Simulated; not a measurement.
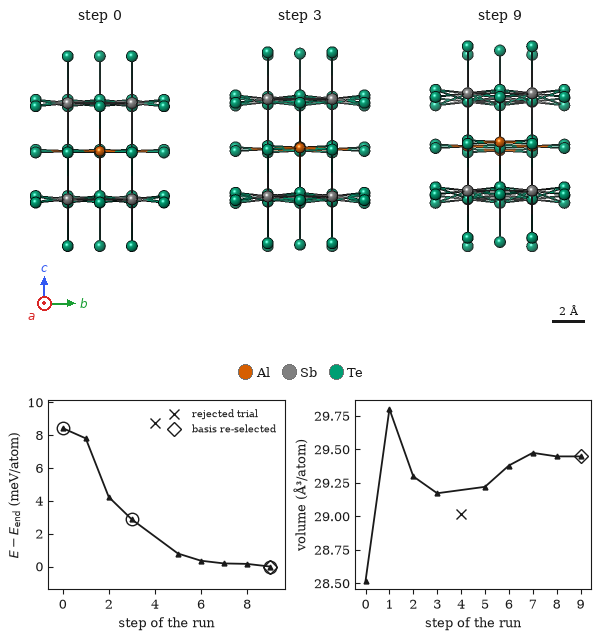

Frames of a relaxation of solid AlSbTe4 (built on the CaPbI4-12 type type), marked on the history of the run. Style: ball-and-stick. Shown: the conventional cell (2 times the calculation's cell), along the a axis. Lengths and directions refer to the drawn axes.

Theory: DFT, r2SCAN+rVV10, plane waves, PAW. (plane-wave cutoff 500 eV; k-point mesh 6 × 6 × 4; occupations fermi dirac; smearing width 0.03 eV; no spin polarisation; cell and atoms relaxed; force threshold 0.01 eV/Å; at most 120 steps)

Question: What happens along the run?

Answer: After 7 accepted moves (9 points after the start) the energy has fallen by 8.4 meV per atom. The largest force component goes from 0.14 to 0.0023 eV/Å. The pressure goes from 0.98 to 0.01 GPa. The line search rejected the trial step at point 4 of the run. At 1 point the geometry stayed and the basis and grid were re-selected for the new cell (energy shift of 0.2 meV per atom at most each time). The largest moves relative to the cell, 0.10 Å, are those of Te atoms. Al and Sb stay in place. Cell: a 13.442 → 13.348 Å (−0.7 %), b 4.120 → 4.134 Å (+0.3 %), c 7.345 → 7.265 Å (−1.1 %), β 122.7° → 118.2°. Volume +3.3 %. Near-neighbour distances that change, for instance: Te–Te 3.446 → 3.825 Å, Te–Te 3.166 → 3.233 Å, Al–Te 2.887 → 2.916 Å, Al–Te 2.813 → 2.795 Å. Bond angles that change, for instance: Al–Te–Te 100.5° → 107.5°, Sb–Te–Te 168.2° → 162.3°. The space group stays C2/m (No. 12). From step 0 to 3: Te atoms move most (0.06 Å), volume +2.3 %, energy −5.6 meV per atom. From step 3 to 9: Te atoms move most (0.05 Å), volume +0.9 %, energy −2.9 meV per atom.

```json
{"step": "0", "E − E(0), meV/atom": "0.00", "largest force component, eV/Å": "0.1394", "pressure, GPa": "0.98", "volume, Å³/atom": "28.519", "note": ""}
{"step": "1", "E − E(0), meV/atom": "-0.63", "largest force component, eV/Å": "0.1648", "pressure, GPa": "-0.71", "volume, Å³/atom": "29.802", "note": ""}
{"step": "2", "E − E(0), meV/atom": "-4.20", "largest force component, eV/Å": "0.0211", "pressure, GPa": "-0.16", "volume, Å³/atom": "29.299", "note": ""}
{"step": "3", "E − E(0), meV/atom": "-5.57", "largest force component, eV/Å": "0.0706", "pressure, GPa": "0.30", "volume, Å³/atom": "29.173", "note": ""}
{"step": "4", "E − E(0), meV/atom": "0.29", "largest force component, eV/Å": "0.1923", "pressure, GPa": "1.46", "volume, Å³/atom": "29.017", "note": "rejected"}
{"step": "5", "E − E(0), meV/atom": "-7.64", "largest force component, eV/Å": "0.0175", "pressure, GPa": "0.34", "volume, Å³/atom": "29.221", "note": ""}
{"step": "6", "E − E(0), meV/atom": "-8.08", "largest force component, eV/Å": "0.0208", "pressure, GPa": "0.20", "volume, Å³/atom": "29.380", "note": ""}
{"step": "7", "E − E(0), meV/atom": "-8.25", "largest force component, eV/Å": "0.0116", "pressure, GPa": "-0.05", "volume, Å³/atom": "29.475", "note": ""}
{"step": "8", "E − E(0), meV/atom": "-8.27", "largest force component, eV/Å": "0.0023", "pressure, GPa": "0.01", "volume, Å³/atom": "29.448", "note": ""}
{"step": "9", "E − E(0), meV/atom": "-8.44", "largest force component, eV/Å": "0.0023", "pressure, GPa": "0.01", "volume, Å³/atom": "29.448", "note": "same geometry, new basis"}
```

Time and hardware: the r2SCAN+rVV10 relaxation behind this (6 atoms in its input) needed 5.6 min (wall time) on 2 threads of Arm Neoverse V2, with a peak memory of 1.9 GiB. Command: `dft run input.yaml --threads 2 --pin off --max-ram 2211MiB --backend cpu --events-out ev --progress --plain --runs-dir out`. The host was shared, and the program was a development build.
